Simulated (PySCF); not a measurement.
C$_{5}$H$_{8}$AlCl (SMILES C=[CH][Al]([Cl])[CH]1CC1)

```yaml
atoms:
  - { symbol: C, position_ang: [3.0814, -0.0136, -0.3477] }
  - { symbol: C, position_ang: [1.7563, -0.0408, -0.4903] }
  - { symbol: Al, position_ang: [0.5647, 0.0523, 1.0960] }
  - { symbol: Cl, position_ang: [1.3529, 0.1575, 2.9627] }
  - { symbol: C, position_ang: [-1.3943, 0.0404, 0.7983] }
  - { symbol: C, position_ang: [-1.9153, 0.7238, -0.4536] }
  - { symbol: C, position_ang: [-1.9150, -0.7581, -0.3837] }
  - { symbol: H, position_ang: [3.7724, -0.0576, -1.1808] }
  - { symbol: H, position_ang: [3.5396, 0.0546, 0.6304] }
  - { symbol: H, position_ang: [1.3699, -0.1102, -1.5070] }
  - { symbol: H, position_ang: [-2.0948, 0.0809, 1.6360] }
  - { symbol: H, position_ang: [-1.2012, 1.2001, -1.1124] }
  - { symbol: H, position_ang: [-2.8608, 1.2438, -0.3967] }
  - { symbol: H, position_ang: [-2.8601, -1.2715, -0.2788] }
  - { symbol: H, position_ang: [-1.2000, -1.2935, -0.9944] }
```

Geometry: GFN2-xTB.

Theory: PySCF, PBE0/pcSseg-1, SCF density, gas phase, non-relativistic.

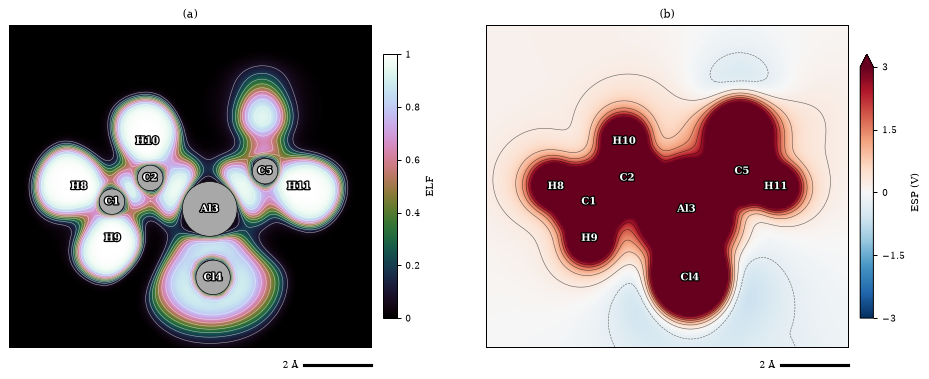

Figure 1. (a) ELF; (b) molecular electrostatic potential on the plane of atoms C2, Al3 and Cl4. Grey discs cover the atomic cores in the ELF map.

Q: Read the bonding off the picture.

A: Atoms in the plane: C, Al, Cl and H. C–C (1.33 Å): the ELF peaks at about 0.90 between the atoms; a short, multiple covalent bond. C–Al (1.98 Å): the ELF peaks at about 0.95 between the atoms; a shared but strongly polarised pair. Al–Cl (2.03 Å): the ELF peaks at about 0.85 in the valence shell of Cl, 0.9 Å from its nucleus, and is about 0.80 at the midpoint. C–H (1.08 Å): the ELF climbs to about 1 towards the hydrogen, as it does in any bond to H; an ordinary covalent bond to hydrogen. The ELF also peaks beside Cl4, away from the bonds: lone-pair regions. In this plane, outside the dense part of the molecule, the potential is most negative (−0.6 V) near Cl4.

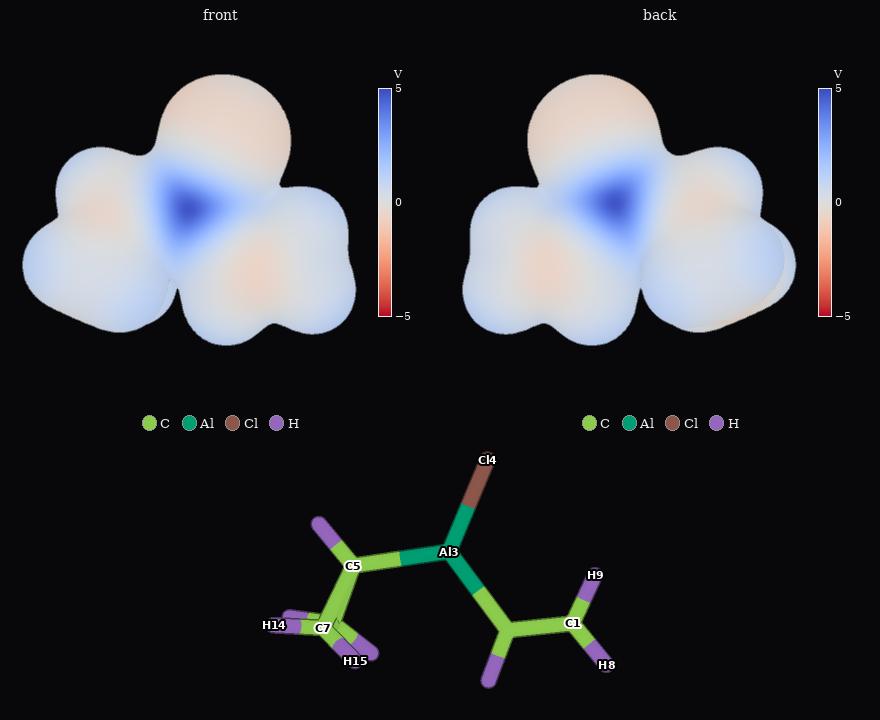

Figure 2. The electrostatic potential painted on the density surface at 0.004 e/bohr³, seen from the front and from behind; red is negative and blue positive. The bare structure is drawn below in the same view.

Q: Where is the surface potential most negative and most positive?

A: The most negative region (about −0.6 V) lies over C1, C2 and Cl4, the most positive (about +4.4 V) over Al3.

Q: What dipole moment does the calculation give?

A: Its dipole moment is 1.59 D.

Cost: the PBE0/pcSseg-1 NMR shielding run behind this (15 atoms in its input) took 50 s (wall time) on one thread (processor not recorded).
